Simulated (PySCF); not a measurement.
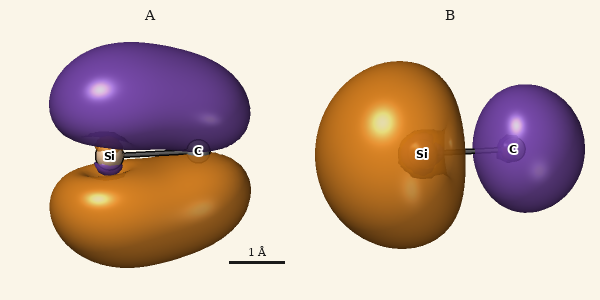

*SiC (charge −1, doublet). Two frontier β-spin orbitals, each drawn at the value that holds 80 % of its norm (orange and purple are the two phases), in no order; of a degenerate pair one member is drawn.*

⟨S²⟩ = 0.82, above the pure value of 0.75.

These are results of PySCF 2.14.0, PBE0/def2-TZVPPD, non-relativistic Hamiltonian with scalar-relativistic core potentials where named, at a bond length of 1.670 Å, not measurements.

### Label each orbital by symmetry, say whether it is occupied, and order them by energy.

Orbital B: σ, occupied in this spin, −3.18 eV; mainly on Si (80 %).
Orbital A: π, occupied in this spin, −0.20 eV; bonding, with no node between the atoms.
